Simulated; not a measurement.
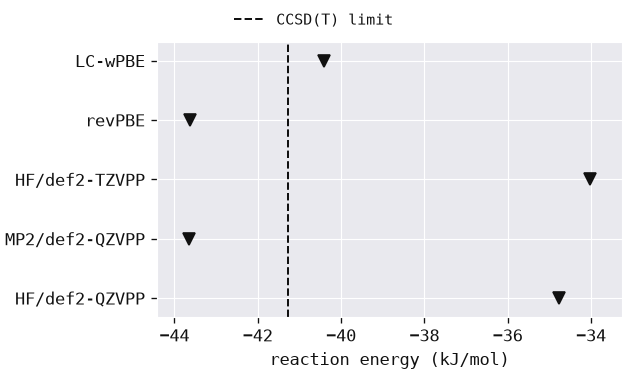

Electronic reaction energy of AlH₂Br ([AlH2][Br]) + CH₅BClFSi (BC[SiH](F)Cl) → AlHBrF ([F][AlH][Br]) + CH₆BClSi (BC[SiH2]Cl) (SMILES in brackets) at several levels (functionals in def2-TZVPP unless a basis is named), isolated molecules at PBE0-D4 triple-zeta geometries, minima by their frequencies, no zero-point or thermal terms. The line is frozen-core CCSD(T) at the basis limit (MP2 extrapolated from triple and quadruple zeta, plus CCSD(T) less MP2 in a smaller set). The distance of MP2/def2-QZVPP to the limit includes basis error.

Question: What range do the values span, the line included?

Answer: From −43.7 kJ/mol (MP2/def2-QZVPP) to −34.0 kJ/mol (HF/def2-TZVPP).

Question: What do zero-point energy and temperature add?

Answer: Zero-point change 3.7 kJ/mol; at 298.15 K and 1 bar the CCSD(T) limit plus thermal terms gives an enthalpy of reaction of −38.0 and a free energy of −41.1 kJ/mol (harmonic PBE0-D4 modes, ideal gas).

Known limits of this run: no scalar relativity up to krypton; outer-core shells are correlated without core-valence functions, which makes the correlated values less sure; one conformer of each flexible molecule.
